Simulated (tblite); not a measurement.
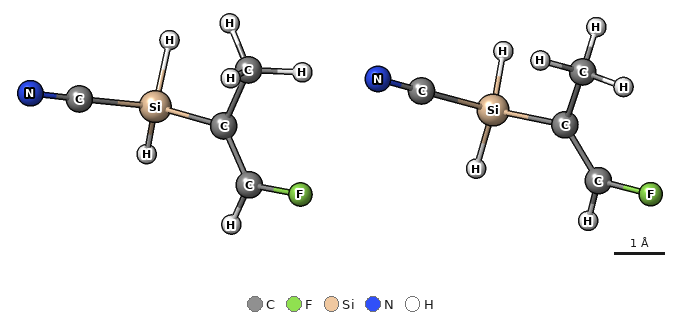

Two geometries of C4H6FNSi, drawn at one scale. One is the start of a relaxation, the other its converged end. Style: ball-and-stick. Shown at a tilt.

Theory: GFN2-xTB geometry optimisation, gas phase in tblite 0.8.0. 

Question: Which of the two is the end point?

Answer: The right one is the relaxed one. Over 92 geometry steps the energy falls by 8.36 kcal/mol. An H atom moves most after the best rigid fit: 0.97 Å. By element the largest moves are H 0.97 Å, N 0.39 Å, F 0.39 Å, C 0.31 Å, Si 0.10 Å. Among the contacts that change: C–Si 1.814 → 1.871 Å, C–Si 1.837 → 1.884 Å, C–F 1.375 → 1.347 Å, C–H 1.114 → 1.089 Å. Bond angles that change, for instance: F–C–H 120.8° → 111.2°, C–C–H 104.3° → 111.2°, C–C–H 119.7° → 125.8°. Groups turn about C–C by about 50°, C–Si by about 25°. The run took 0.87 s on 1 thread of Arm Neoverse N1, on a shared host.
